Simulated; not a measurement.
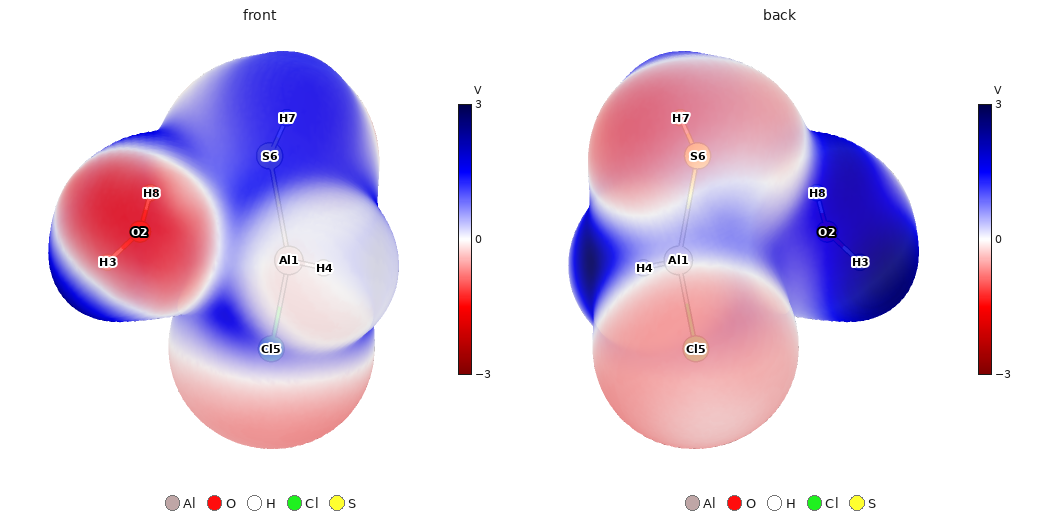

The picture shows: AlClH2S···H2O. The electrostatic potential painted on the density surface at 0.002 e/bohr³, seen from the front and from behind; red is negative and blue positive.

Not at a stationary point (largest force 0.9 eV/Å).

All numbers below come from RKS B3LYP-D4/6-31G* in the program.

```xyz
8

Al    0.0739    0.6664   -0.3062
O    -0.1878   -0.2145    2.5090
H    -1.0589   -0.6055    2.6873
H     1.4376    0.0006   -0.7032
Cl   -1.7777   -0.0594   -1.0237
S    -0.0704    2.6269    0.7812
H     1.2624    2.6938    1.0296
H    -0.3272    0.7638    2.5820
```

**Where is the surface potential most negative and most positive?**

The most negative region (about −1.3 V, or −30 kcal/mol for a unit charge) lies over O2, the most positive (about +2.7 V, or +62 kcal/mol for a unit charge) over Al1 and H3. O2 is a likely acceptor of a hydrogen bond.

Cost: the B3LYP-D4/6-31G* relaxation behind this (8 atoms in its input) needed 27 s (wall time) on one thread of Intel Xeon 6975P-C (Granite Rapids), with a peak memory of 0.18 GiB. The host was shared, and the program was a development build.
